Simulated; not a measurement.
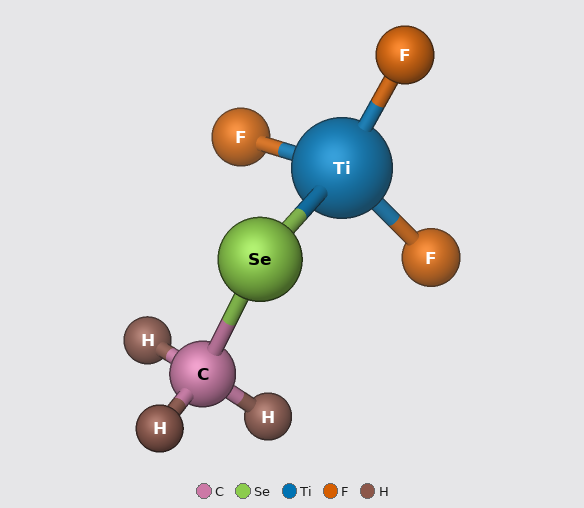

The picture shows the input geometry.

The calculation was set up as follows.

```yaml
crystal:
  periodic: [false, false, false]
  atoms:
    - {symbol: C, position_ang: [1.115976, -0.873829, 0.748391]}
    - {symbol: Se, position_ang: [1.263603, 0.874934, -0.141029]}
    - {symbol: Ti, position_ang: [-1.046628, 0.904354, -0.746847]}
    - {symbol: F, position_ang: [-1.985151, 0.773724, 0.725786]}
    - {symbol: F, position_ang: [-1.361772, -0.521660, -1.713125]}
    - {symbol: F, position_ang: [-1.318805, 2.394367, -1.607632]}
    - {symbol: H, position_ang: [2.110180, -1.107026, 1.124639]}
    - {symbol: H, position_ang: [0.414809, -0.812613, 1.578045]}
    - {symbol: H, position_ang: [0.807787, -1.632240, 0.031770]}
basis:
  gaussian: {orbitals: "6-31G*"}
hamiltonian: {xc: {name: PBE}}
md: {timestep: 1 fs, n_steps: 50, ensemble: nvt_langevin, temperature: 1500, initial_velocities: maxwell_boltzmann, friction: 0.01, seed: 750}
```

It was started with:

```sh
dft run in.yaml --threads 4 --pin off --events-out ev --progress --plain --max-ram 11315MiB
```

Output (its end):

```
mean field -97673.70632875 eV, -3589.4425019654 hartree, gradient 1.7e-5 eV, S^2 0.000000; 0 other end points of the search recorded, 0 dependent functions left out
the calculation of the forces begins
reference -97673.70639800 eV, -3589.4425045103 hartree; 46, 46 occupied and 91, 91 virtual orbitals, 1457 factors
md step    48: t =    48.00 fs  T =  1125.4 K  F+E_penalty+E_count = -97673.70632875 eV  E_kin = 1.309253 eV  (35 SCF iters)
these checks for a lower state are left out or cut short: starts, cluster_reference, orbital_swaps, neighbouring_geometries, increment
1457 factors; their error is unknown
mean field -97673.72245333 eV, -3589.4430945328 hartree, gradient 1.8e-5 eV, S^2 0.000000; 0 other end points of the search recorded, 0 dependent functions left out
the calculation of the forces begins
reference -97673.72252240 eV, -3589.4430970712 hartree; 46, 46 occupied and 91, 91 virtual orbitals, 1457 factors
md step    49: t =    49.00 fs  T =  1299.8 K  F+E_penalty+E_count = -97673.72245333 eV  E_kin = 1.512096 eV  (34 SCF iters)
these checks for a lower state are left out or cut short: starts, cluster_reference, orbital_swaps, neighbouring_geometries, increment
1457 factors; their error is unknown
mean field -97673.49666527 eV, -3589.4347969746 hartree, gradient 2.6e-5 eV, S^2 0.000000; 0 other end points of the search recorded, 0 dependent functions left out
the calculation of the forces begins
reference -97673.49673422 eV, -3589.4347995086 hartree; 46, 46 occupied and 91, 91 virtual orbitals, 1457 factors
1457 factors; their error is unknown
mean field -97673.49666527 eV, -3589.4347969746 hartree, gradient 1.3e-5 eV, S^2 0.000000; 1 other end points of the search recorded, 0 dependent functions left out
the calculation of the forces begins
reference -97673.49673422 eV, -3589.4347995086 hartree; 46, 46 occupied and 91, 91 virtual orbitals, 1457 factors
md step    50: t =    50.00 fs  T =  1274.3 K  F+E_penalty+E_count = -97673.49666527 eV  E_kin = 1.482438 eV  (54 SCF iters)
Total energy: -97673.49673422 eV, -3589.4347995086 hartree
Atom 0 at     0.825816    -1.157584     0.616636 Å, force     1.574581     1.501288     3.605304 eV/Å
Atom 1 at     1.301859     0.691963    -0.042578 Å, force    -0.712625    -0.144535    -0.952075 eV/Å
Atom 2 at    -1.042126     0.940648    -0.815478 Å, force     0.310661    -1.210001     0.336371 eV/Å
Atom 3 at    -1.673477     0.682148     0.854145 Å, force    -0.155204     0.444961    -1.259978 eV/Å
Atom 4 at    -1.346755    -0.716356    -1.593010 Å, force     0.192536     2.262119     0.610408 eV/Å
Atom 5 at    -1.296931     2.554416    -1.618301 Å, force     0.127320    -1.644881     0.732964 eV/Å
Atom 6 at     1.570772    -1.125338     1.602129 Å, force    -2.129929    -0.382966    -1.954506 eV/Å
Atom 7 at    -0.256927    -1.123325     0.930846 Å, force     1.066913    -0.508317    -0.253661 eV/Å
Atom 8 at     1.208414    -1.982405     0.036968 Å, force    -0.274252    -0.317668    -0.864825 eV/Å
Dipole moment:     0.051275    -0.173589     0.070414 e Å
```

The calculation finished and met its thresholds.

Time and hardware: the run behind this (9 atoms in its input) took 2 min (wall time) on 4 threads of Arm Neoverse V1. The host was shared with other jobs. The program was a development build.
